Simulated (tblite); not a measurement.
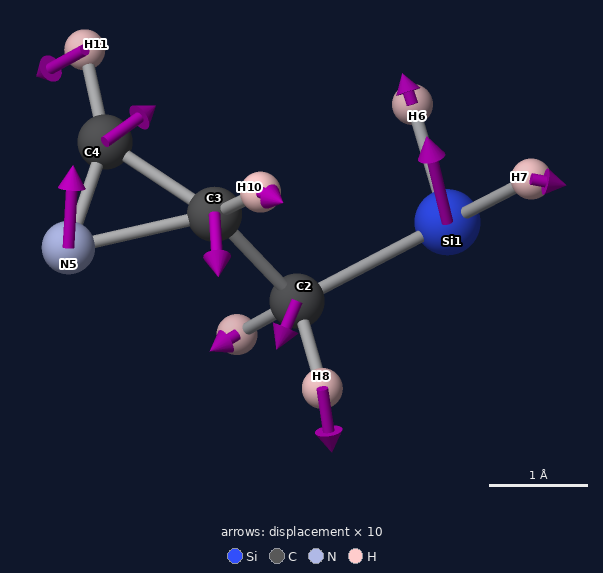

A relaxation of C3H6NSi (multiplicity 2). The starting structure is drawn; purple arrows show the displacements, 10 times their true length. The two geometries are superimposed by the best rigid fit.

A ball-and-stick model, seen at a tilt.

The calculation used tblite 0.8.0, GFN2-xTB geometry optimisation, gas phase. 

Question: Describe the change and its energy.

Answer: The Si atom moves most after the best rigid fit: 0.10 Å. Largest moves by element: Si 0.10 Å, N 0.09 Å, H 0.08 Å, C 0.07 Å. Near-neighbour distances that change, for instance: C–Si 1.851 → 1.902 Å, C–C 1.405 → 1.448 Å, H–Si 1.487 → 1.457 Å, C–N 1.533 → 1.505 Å. Bond angles that change, for instance: C–C–H 138.2° → 149.2°, N–C–H 151.6° → 143.5°, H–Si–H 107.6° → 112.6°. After 42 geometry steps the energy has fallen by 18.5 kJ/mol.

The GFN2-xTB geometry optimisation behind this (11 atoms in its input) needed 0.17 s of wall time on one thread of Arm Neoverse V1, with a peak memory of 0.18 GiB. The host was shared, so the time is rough.
